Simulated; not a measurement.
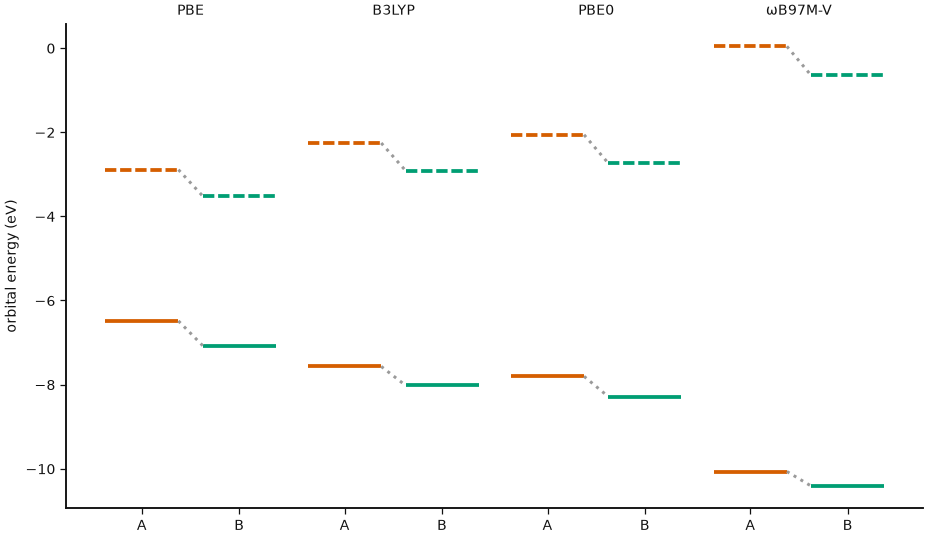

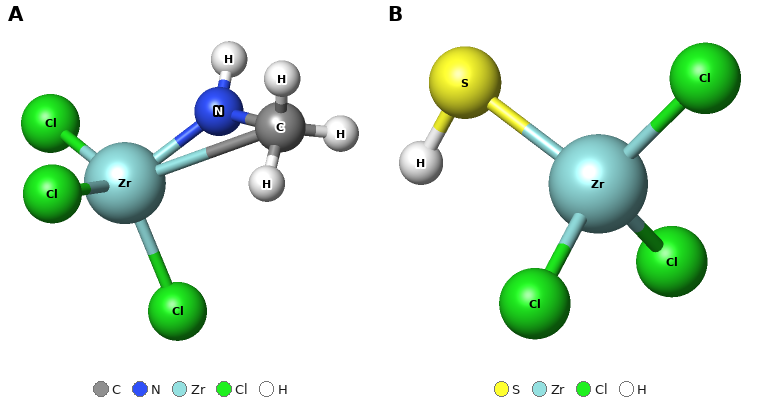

One change: A, CH₄Cl₃NZr (SMILES C[NH][Zr]([Cl])([Cl])[Cl]), becomes B, ZrHSCl₃ (SMILES [SH][Zr]([Cl])([Cl])[Cl]). CH₄N (bound through N) on Zr is replaced by SH. HOMO (solid) and LUMO (dashed) computed in def2-TZVPP at PBE0-D4/def2-TZVP geometries, both minima by their frequencies, gas phase. Empty levels above zero depend strongly on the basis.

What does the change do to HOMO and LUMO?

PBE: the HOMO falls by 0.59 eV, the LUMO falls by 0.63 eV, and the separation goes from 3.60 to 3.56 eV. B3LYP: the HOMO falls by 0.45 eV, the LUMO falls by 0.66 eV, and the separation goes from 5.31 to 5.11 eV. PBE0: the HOMO falls by 0.48 eV, the LUMO falls by 0.68 eV, and the separation goes from 5.74 to 5.55 eV. ωB97M-V: the HOMO falls by 0.35 eV, the LUMO falls by 0.69 eV, and the separation goes from 10.11 to 9.76 eV.

Do the functionals agree on the effect?

They agree on the direction for both levels; the HOMO shift lies between −0.59 and −0.35 eV and the LUMO shift between −0.69 and −0.63 eV, while the separations themselves differ by up to 6.5 eV between functionals.

Known limits of this run: core potentials past krypton.
